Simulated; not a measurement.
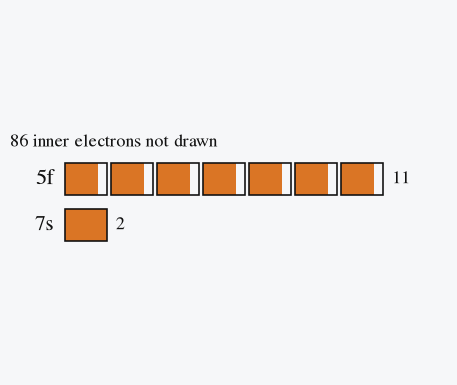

The outer shells as the input fills them: a box for each of the 2l + 1 orbitals, shaded by the share of the shell that is filled, with the electron count at the right.

**Run report: Es, atomic calculation**

System: atomic einsteinium (Es) in the configuration [Rn] 5f11 7s2 (high spin).
Method: scalar-relativistic Kohn-Sham, Slater X-alpha with alpha = 0.738, spin-polarised, spherical densities, finite nucleus (the in-house radial solver).

**The program's output**
```
1s      1   1.0000       -5108.60448102
2s      1   1.0000        -983.85830821
2p      1   3.0000        -795.12276720
3s      1   1.0000        -254.28636104
3p      1   3.0000        -202.74837946
3d      1   5.0000        -162.89142615
4s      1   1.0000         -67.48013687
4p      1   3.0000         -50.67801187
4d      1   5.0000         -35.49641965
4f      1   7.0000         -20.03574938
5s      1   1.0000         -15.45698594
5p      1   3.0000         -10.06864419
5d      1   5.0000          -4.89143263
5f      1   7.0000          -0.20612193
6s      1   1.0000          -2.16591954
6p      1   3.0000          -0.92188754
7s      1   1.0000          -0.13827009
1s      2   1.0000       -5108.60449740
2s      2   1.0000        -983.85730679
2p      2   3.0000        -795.12178921
3s      2   1.0000        -254.26960997
3p      2   3.0000        -202.73081288
3d      2   5.0000        -162.87710476
4s      2   1.0000         -67.46770811
4p      2   3.0000         -50.66635849
4d      2   5.0000         -35.48349662
4f      2   7.0000         -20.01787492
5s      2   1.0000         -15.40158153
5p      2   3.0000         -10.00017209
5d      2   5.0000          -4.81316990
5f      2   4.0000          -0.13176831
6s      2   1.0000          -2.09558472
6p      2   3.0000          -0.87162792
7s      2   1.0000          -0.13233491
Etot -33823.14220852353
Ekin 41096.096813165466
Encl -86827.70849181945
Eh 12477.647103147994
Exc -569.1776330175483
err 1.1495332732032943e-08
it 16
```

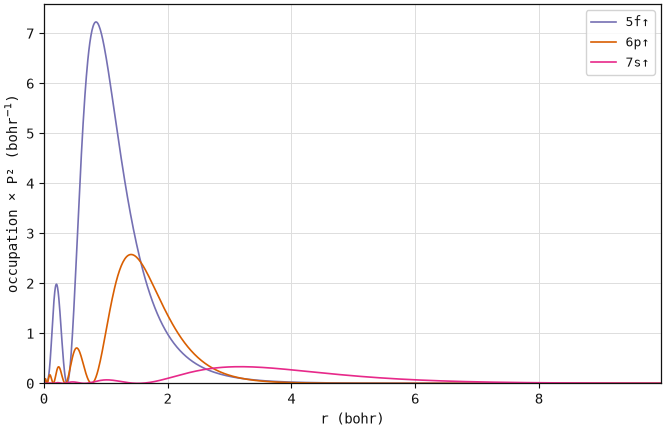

The radial probability densities P² of 7s up, 5f up and 6p up, each times its occupation. 5f up: outer maximum at 0.844 bohr, ⟨r⟩ = 1.14 bohr, 1 node, eigenvalue −5.61 eV; 6p up: outer maximum at 1.41 bohr, ⟨r⟩ = 1.62 bohr, 4 nodes, eigenvalue −25.1 eV; 7s up: outer maximum at 3.18 bohr, ⟨r⟩ = 3.84 bohr, 6 nodes, eigenvalue −3.76 eV. The innermost lobes are too small to be seen at this scale.

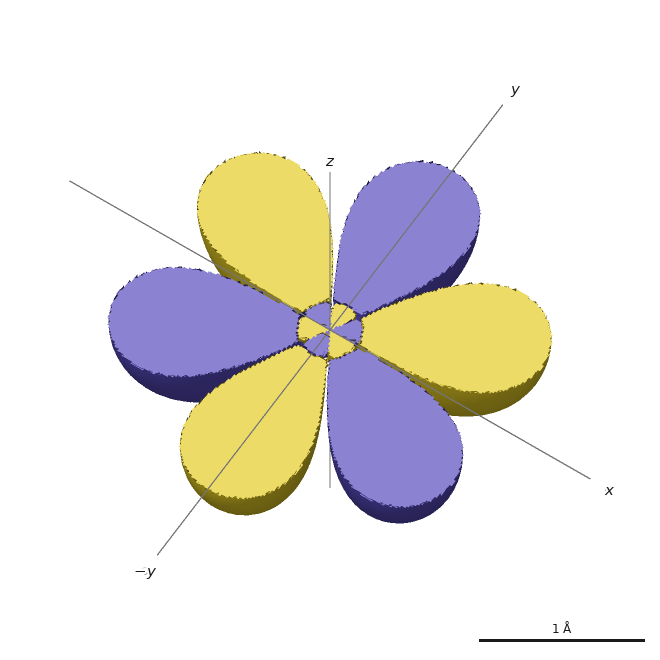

One occupied orbital of up spin is shown. The surface of constant |ψ| that holds about 95 % of the electron is drawn, yellow where ψ is positive and blue where it is negative, with the half in front of the xy plane cut away and the cut face painted. The radial function comes from the spherical calculation and is multiplied by a real spherical harmonic; the overall sign is chosen so that the largest lobe of P(r) is positive; at the scalar-relativistic level it is the large component. It is 5f(y(3x²−y²)) of up spin. It has three nodal planes that hold the z axis and 1 radial node, at r = 0.376 bohr. The outermost maximum of P² lies at 0.844 bohr, ⟨r⟩ = 1.14 bohr, 90 % of the charge lies within 1.84 bohr, and the eigenvalue is −5.61 eV, with 7 electrons in the shell for this spin.

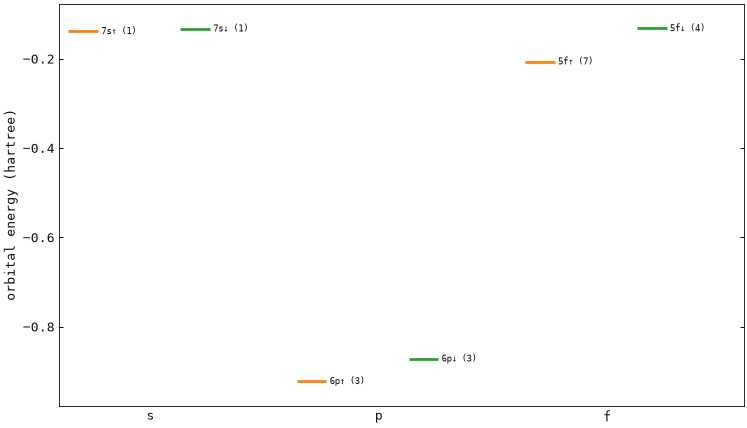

The outer levels are drawn (occupations in brackets, up spins at the left of each column and down spins at the right). The highest occupied level is 5f down at −0.132 hartree. From the top down the occupied levels run 5f down (−0.132 hartree), 7s down (−0.132 hartree), 7s up (−0.138 hartree), 5f up (−0.206 hartree), 6p down (−0.872 hartree), 6p up (−0.922 hartree). The largest exchange splitting (down less up) among the shells drawn in both spins is that of 5f, 0.0744 hartree.

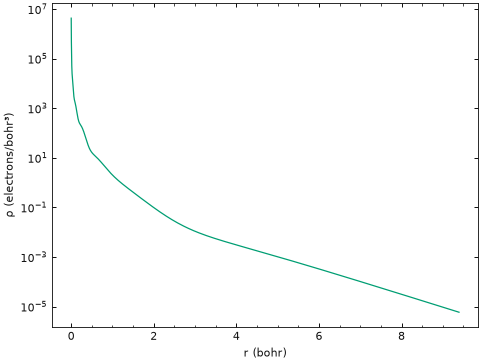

The electron density ρ(r) on a logarithmic scale. The density falls from 4.3×10⁶ electrons/bohr³ at the inner end (r = 0.00051 bohr) to 0.001 at r = 5.02 bohr, a common measure of the size of an atom or ion. The steps in the slope mark the shells; the radial density has its minima at 0.015, 0.067 and 0.19 bohr.

**Input**
```
Z 99
configuration [Rn] 5f11 7s2
relativity scalar-relativistic
functional xalpha 0.738
spin polarised
nucleus finite rms 5.8505 fm
c 137.035999084
```

Energies in input and log are in hartree, lengths in bohr (the nuclear radius in fm).

**Key numbers**

- outcome: converged
- total energy: −33823.1422 hartree
- kinetic energy: 41096.0968 hartree
- electron–nucleus energy: −86827.7085 hartree
- Hartree energy: 12477.6471 hartree
- exchange–correlation energy: −569.177633 hartree
- radius at density 0.001 e/bohr³: 5.02 bohr
- SCF iterations: 16
- hardware: 1 CPU thread, shared host

The run behind this took 0.45 s of wall time on one thread (processor not recorded).
